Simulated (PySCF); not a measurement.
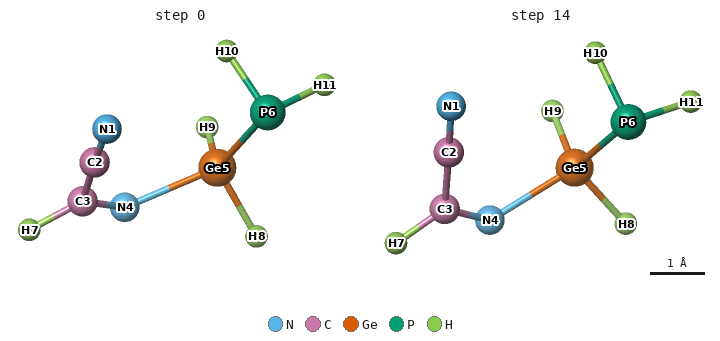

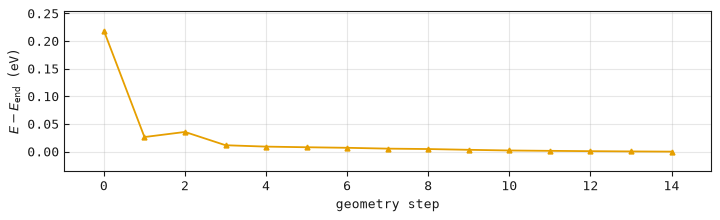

First and last geometry of a relaxation of C2H5GeN2P, with the history of the run. The picture is a ball-and-stick view, seen from a free direction.

The start comes from GFN2-xTB. Its atoms were then displaced at random by about 0.01 Å.

All numbers below come from PBE0-D3(BJ)/def2-SVP geometry optimisation, gas phase (PySCF). 

> What do the curves and the structures tell?

It converged. Over 14 geometry steps the energy falls by 0.219 eV. The atom that moves furthest after the best rigid fit is N1 (0.59 Å). Largest moves by element: N 0.59 Å, H 0.45 Å, C 0.25 Å, P 0.18 Å, Ge 0.07 Å. Some distances before and after: P6–H10 1.379 → 1.426 Å, P6–H11 1.389 → 1.432 Å, Ge5–H9 1.497 → 1.540 Å, C3–N4 1.229 → 1.263 Å. Bond angles that change, for instance: H8–Ge5–H9 104.5° → 110.5°, N4–Ge5–H8 97.9° → 103.8°, P6–Ge5–H9 120.7° → 115.4°. Among other motions, groups turn about N4–Ge5 by about 25°.

Timing: the PBE0-D3(BJ)/def2-SVP geometry optimisation behind this (11 atoms in its input) took 2.6 min of wall time on one thread of Arm Neoverse V1, with a peak memory of 0.51 GiB. The host was shared, so the time is rough.
